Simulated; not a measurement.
# Single-point calculation of Al

System: Al (2 atoms in the cell).
Method: DFT, r2SCAN, plane waves, PAW, no spin polarisation.

The structure was built on a prototype by a generator; it need not be a known phase. Figures and captions count atoms from 1; the log counts them from 0 in places.

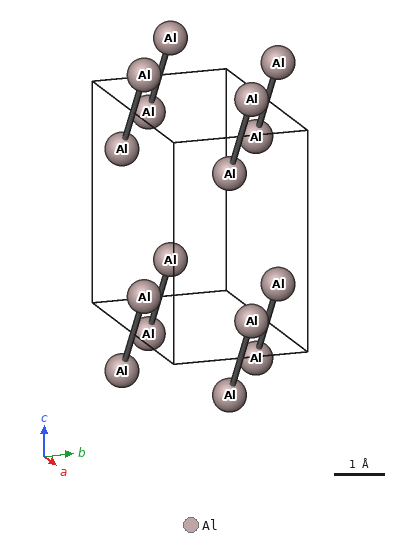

Fig. 1: The structure (ball-and-stick view of the cell 2 times as large as that of the calculation, set on its symmetry axes, seen slightly off an axis).

### Input file
```yaml
crystal:
  lattice:
    - [2.8642811953, 0.0, 0.0]
    - [-1.4321405977, 2.4805402787, 0.0]
    - [0.0, 0.0, 4.6401355364]
  atoms:
    - { symbol: Al, position: [0.2733333333, 0.6366666667, 0.205] }
    - { symbol: Al, position: [0.7266666667, 0.3633333333, 0.795] }
kpoints:
  mp_grid: { grid: [12, 12, 7] }
scf:
  occupations: { method: fermi_dirac, width: 0.05 }
  mixing: { algorithm: broyden, beta: 0.7, ndim: 8 }
  lower_state_search: "off"
  eigensolver: { kind: davidson }
hamiltonian:
  xc: r2scan
  pseudopotentials: { kind: paw }
output:
  forces: true
  stress: true
  eigenvalues: true
  efg: { contact_densities: true }
  populations: true
  write_density: true
  write_potential: true
  elf: true
  volumetric_format: npy
```

Run on 1 thread of Arm Neoverse V2, 24 GiB of memory available, shared host.

Launch command:
```bash
dft run input.yaml --threads 1 --pin off --max-ram 2048MiB --backend cpu --events-out ev --progress --plain --runs-dir out
```

### What the program printed
```
Engine: dft, aarch64-unknown-linux-gnu
Pseudopotentials: kind: paw
Pseudopotential: Al, paw, valence charge 3, recommended cutoff 500 eV (meta_gga), Al.paw
Functional definition: r2SCAN
  parameter k0 = 0.174
  parameter k1 = 0.065
  parameter a1 = 4.9479
  exchange = r2scan_x(k0 = k0, k1 = k1, a1 = a1)
  correlation = r2scan_c
Crystal: 2 atoms, lattice volume = 32.968 Å³
Basis set: ecut = 500 eV, 833 PW (Γ), exchange–correlation on 96×96×144 points (64 copies of the dense FFT grid, shifted against one another)
Bands: 7, of which v1, the nominal top of the filled ones, is band 3 counted from 1 (2 counted from 0)
Symmetry: 4 space group operations
Space group: C2/m (ITA 12), of the structure as read, at distance tolerance 3.2e-5 Å
k-points: 277 of 1008
Non-local potential: Al, projectors of the file, l = 0: 2, l = 1: 2, l = 2: 1
PAW form: soft (Blöchl's): semilocal exchange-correlation on the pseudo side does not see the compensation charge
PAW frozen core: Al, regenerated for the run's functional (the file was generated under x = pbe(κ = 0.804, μ = 0.2195149727645171), c = pbe(β = 0.06672455060314922))
PAW one-centre angular grid: Al, 302 points (default); XC on 160 Gauss nodes
Initial density: superposition of atomic densities (neutral atoms: chi_scale 0, normalization atom), corrected by the library's trained network
Initial wavefunctions: pseudopotential atomic-orbital guess
Functional: x = r2scan, c = r2scan; τ floored in thin density (d = 2e-4 eV/Å³)
SCF iter   1: F=-1080.092302 eV  HF=-1080.083921 eV  |F-HF|=8.38e-3  |Δ(HF+E_count)|=         —  Δρ=3.47e-3  dr2=4.44e-3  dr2_τ=1.19e-2  ethr=1.77e-3  ⟨swp⟩=10.3  Hψ=12879  notcnv=0
preconditioner: auto → none  [metal: Δε(μ)=0.016 eV  Ē_g=9.615 eV  σ=0.050 eV  W_gap=0.08  n_scr=2 (ndim 8)  ℏωp=15.8 eV  f_vac=0.000  D(μ)=0.95/eV (n_scr^D=2)  sad-step TF]
SCF iter   2: F=-1080.093939 eV  HF=-1080.094361 eV  |F-HF|=4.22e-4  |Δ(HF+E_count)|=   1.04e-2  Δρ=2.48e-3  dr2=2.27e-3  dr2_τ=6.60e-6  ethr=7.40e-5  ⟨swp⟩=4.0  Hψ=6000  notcnv=0  defer=103  κ⁻¹=1.0e0(r=1)
iter 3 solved again at ethr=3.57e-7 eV; its pass at ethr=3.78e-5 eV (dr2=2.14e-5 eV) is discarded
SCF iter   3: F=-1080.094002 eV  HF=-1080.093998 eV  |F-HF|=4.44e-6  |Δ(HF+E_count)|=   3.64e-4  Δρ=2.81e-4  dr2=2.87e-5  dr2_τ=4.67e-7  ethr=3.57e-7  ⟨swp⟩=4.1  Hψ=7690  notcnv=0  defer=13  κ⁻¹=1.9e-1(r=2)
eigensolver tolerance schedule calibrated: the retry pair's looser diagonalisation under-reported the residual by θ = 0.25 (0.13/decade); ethr = c·dr2/N_el runs at the constant in force after the calibration composes with the one it found (an armed cap, an earlier calibration), c = 6.4e-2
SCF iter   4: F=-1080.094005 eV  HF=-1080.094005 eV  |F-HF|=5.86e-7  |Δ(HF+E_count)|=   7.83e-6  Δρ=7.11e-5  dr2=3.79e-6  dr2_τ=1.56e-8  ethr=3.05e-7  ⟨swp⟩=2.5  Hψ=2972  notcnv=0  defer=8  κ⁻¹=2.1e-3(r=3)
SCF iter   5: F=-1080.094006 eV  HF=-1080.094007 eV  |F-HF|=9.32e-7  |Δ(HF+E_count)|=   1.21e-6  Δρ=3.95e-5  dr2=1.59e-6  dr2_τ=6.77e-9  ethr=4.03e-8  ⟨swp⟩=3.2  Hψ=3666  notcnv=0  defer=4  κ⁻¹=5.4e-4(r=4)
SCF iter   6: F=-1080.094006 eV  HF=-1080.094006 eV  |F-HF|=2.95e-8  |Δ(HF+E_count)|=   1.67e-7  Δρ=8.34e-6  dr2=2.01e-8  dr2_τ=1.01e-10  ethr=1.69e-8  ⟨swp⟩=2.8  Hψ=3207  notcnv=0  defer=3
the search or the solves at the SCF's close seem to have found levels that the self-consistency loop had missed (the run counts 2). By its estimate they hold under 1e-12 electrons; where the run keeps them, the occupations were computed again with them
SCF 1 converged in 6 iterations: F = -1080.094006 eV  dr2 = 2.01e-8
  Residual-converged pass: ⟨swp⟩=6.7  Hψ=6573  notcnv=0  max |occ|·‖R‖ = 9.9e-9 eV (tolerance 1.0e-8 eV)  dr2=2.41e-8  dr2_τ=1.13e-10  dr2_onsite=1.43e-8  max |Δocc| = 1.9e-8
  greatest PAW one-centre occupation: 0.458 electrons in one spin orbital (limit 2), on the Al atom at site 1 (counted from 0), in its partial waves of l = 0
```

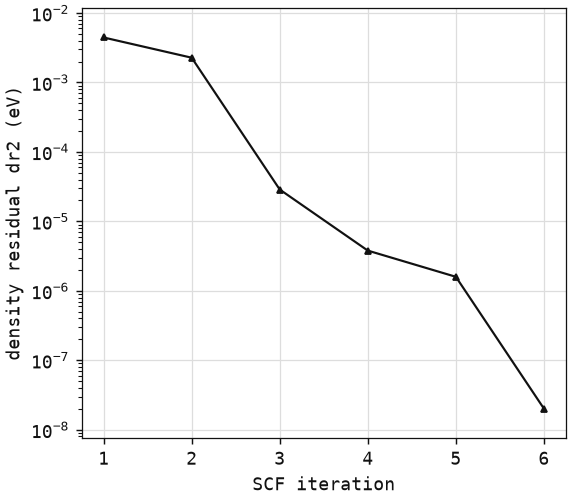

Fig. 2: Convergence of the self-consistent field: density residual dr2 against the SCF iteration. The residual falls at every step.

```
SCF converged after 6 iterations
Stability not checked: this state was not tested for a lower state beside it, because the mixer in use, unlike msr1, does not test its closes by its own steps (another_mixer; see scf.mixing.algorithm and scf.lower_state_search)
Free energy (F): -1080.094006 eV
Harris-Foulkes:  -1080.094006 eV  (|F-HF|=2.95e-8)
Internal energy: -1080.086650 eV  (E = F + TS)
E sigma→0 (E₀):  -1080.090328 eV
Entropy (-TS):   -0.007356 eV (-3.678 meV/atom)
Fermi energy:    7.921682 eV
--- Per-component energies (eV) ---
  E_band       = 18.696533
  E_kinetic    = 47.490403
  E_local      = 12.993660  (includes V_loc(G=0)·N_el)
  E_nonlocal   = 20.110879
  E_hartree    = 2.775231
  E_xc         = -73.814947
  E_vxc        = -62.878992  (∫ρ·V_xc dr)
  E_paw        = -946.506833  (= ΣΔE_a)
  E_vpaw       = -7.097326  (= ΣTr[D̂ρ^β])
  E_aug_tail   = -0.000002  (compensation charges beyond the density's cutoff)
  E_vtau       = 2.527354  (kinetic-family band-sum trace: ∫τ·v_τ [+ j·A + Jᵃ·Aᵃ] dr)
  E_ewald      = -143.014825
  E_core_change = -0.120216  (= ΣΔE_core)
  E_smearing   = -0.007356  (= −TS)
  E_closure    = 0.000000  (closes the sum)
  Σ components = -1080.094006   (vs F -1080.094006, Δ=0.00e0)
--- Forces (eV/Å), atoms counted from 1 ---
  atom   1  Al     0.86426117     0.49898142     2.98489955
  atom   2  Al    -0.86426117    -0.49898142    -2.98489955
  max |Σ_I F_I| component: 5.55e-17 eV/Å
--- Stress (GPa, compression-positive) ---
        4.455000       2.281989       7.156413
        2.281989       1.819986       4.131757
        7.156415       4.131758      13.710061
  P = ⅓ Tr σ = 6.6617 GPa (66.617 kbar)
--- PAW observables at the nuclei: V_zz in 10²¹ V/m², potentials from the cell's mean, atoms counted from 1 ---
  atom   1  Al V_zz =    -0.734169   η = 0.6164   by run symmetry: allowed
            electrostatic potential = -1229.133641 V   contact ρ = 10068.995175 e/Å³
  atom   2  Al V_zz =    -0.734169   η = 0.6164   by run symmetry: allowed
            electrostatic potential = -1229.133641 V   contact ρ = 10068.995175 e/Å³
--- Band table (eV; the first three rows and the last of 277) ---
  k-point 0: bands = ["-4.1793", "3.2952", "3.4709", "18.2329", "18.6956", "18.8590", "19.2312"]
  k-point 1: bands = ["-4.0559", "1.5772", "5.4701", "18.0630", "18.7712", "18.9399", "19.1894"]
  k-point 2: bands = ["-3.7131", "0.1061", "7.8056", "16.0410", "18.7441", "18.9665", "19.1499"]
  k-point 276: bands = ["2.7160", "2.7737", "5.5114", "5.5387", "13.9851", "14.4312", "16.0457"]
--- Löwdin populations: 2 sites ---
  site symbol       q [e]
     0     Al      2.9418
     1     Al      2.9418
  spilling = 0.019402 (of n_electrons = 6.000000)
```

### File v_z.tsv
```
# z_ang	v_es[eV]	v_tot[eV]
# format = dft-planar-average/11
# xc	r2scan
# density_cutoff_ev	2000
# datasets	Al=:simpson_from_first_knot:soft:shift=0
# lattice	2.864281195	0.000000000	0.000000000
# lattice	-1.432140598	2.480540279	0.000000000
# lattice	0.000000000	0.000000000	4.640135536
# sites	2
# site	13	-0.128892654	1.579277311	0.951227785
# site	13	1.561033251	0.901262968	3.688907751
0.000000	4.290022e0	-7.197362e0
0.128893	3.856880e0	-7.496775e0
0.257785	2.852438e0	-8.348022e0
0.386678	1.824188e0	-9.339766e0
0.515571	1.109180e0	-1.013019e1
0.644463	7.292523e-1	-1.068455e1
0.773356	5.464443e-1	-1.098172e1
0.902249	4.585463e-1	-1.106300e1
1.031141	4.468250e-1	-1.096230e1
1.160034	5.372760e-1	-1.064315e1
1.288927	8.106427e-1	-9.992945e0
1.417819	1.437703e0	-8.935062e0
1.546712	2.592170e0	-7.408489e0
1.675604	4.237295e0	-5.502967e0
1.804497	6.028263e0	-3.501065e0
1.933390	7.529326e0	-1.855079e0
2.062282	8.540569e0	-7.347730e-1
2.191175	9.111302e0	-7.401184e-2
2.320068	9.299768e0	1.269515e-1
2.448960	9.111302e0	-7.401184e-2
2.577853	8.540569e0	-7.347730e-1
2.706746	7.529326e0	-1.855079e0
2.835638	6.028263e0	-3.501065e0
2.964531	4.237295e0	-5.502967e0
3.093424	2.592170e0	-7.408489e0
3.222316	1.437703e0	-8.935062e0
3.351209	8.106427e-1	-9.992945e0
3.480102	5.372760e-1	-1.064315e1
3.608994	4.468250e-1	-1.096230e1
3.737887	4.585463e-1	-1.106300e1
3.866780	5.464443e-1	-1.098172e1
3.995672	7.292523e-1	-1.068455e1
4.124565	1.109180e0	-1.013019e1
4.253458	1.824188e0	-9.339766e0
4.382350	2.852438e0	-8.348022e0
4.511243	3.856880e0	-7.496775e0
```

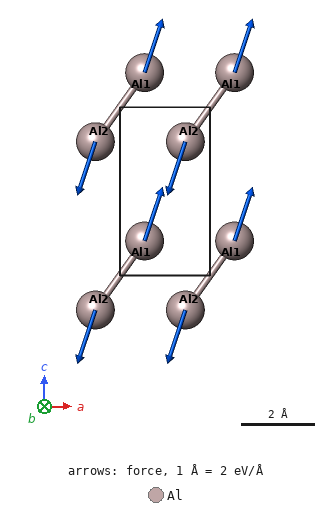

Fig. 3: Forces on the atoms as blue arrows (ball-and-stick view of the cell of the calculation, along the b axis; atoms are numbered from 1 in the order of the input). The largest act on Al1, Al2 (3.15 eV/Å). The geometry is not a stationary point of this energy.

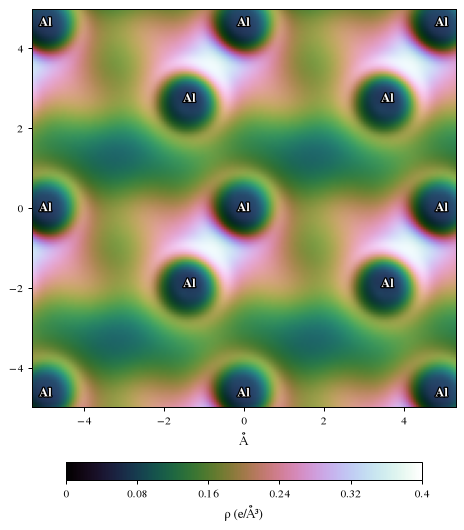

Fig. 4: Valence electron density on the (010) plane of the conventional cell. The section cuts through Al sites. Al–Al (2.34 Å): the density is about 0.36 e/Å³ at the midpoint, a local maximum along the line. Away from the nuclei the density in this plane falls to 0.09 e/Å³ at its lowest. Core electrons are frozen (PAW), so the fields are smoothed inside the atomic spheres.

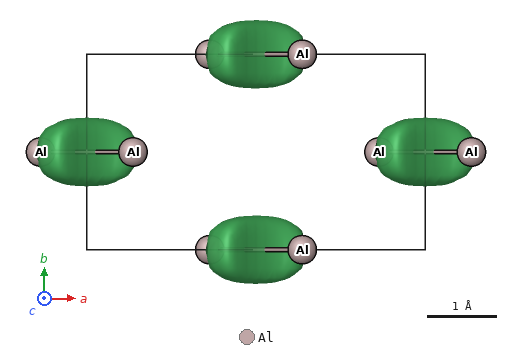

Fig. 5: Isosurface of the ELF at 0.7 (green), seen along the c axis. Only the valence region is drawn (cores and ρ < 0.01 e/Å³ removed). Sticks mark near contacts. The outline is the cell set on symmetry axes. The ELF exceeds this value in two regions between bonded Al–Al atoms (shared pairs), counted in one cell of 4 atoms.

### Summary

| quantity | value |
| --- | --- |
| outcome | converged |
| space group (tolerance 0.01 Å) | C2/m (12) |
| electrons treated | 6 |
| free energy | −1080.0940 eV |
| Fermi energy | 7.922 eV |
| pressure | 6.66 GPa |
| largest force (length of the vector) | 3.147 eV/Å |
| wall time | 10 s |
| peak memory | 0.4 GiB |

### Notes

Settings chosen away from the usual ones: scf.mixing.algorithm = "broyden", scf.mixing.beta = 0.7, scf.mixing.ndim = 8, scf.lower_state_search = "off", scf.eigensolver.kind = "davidson".
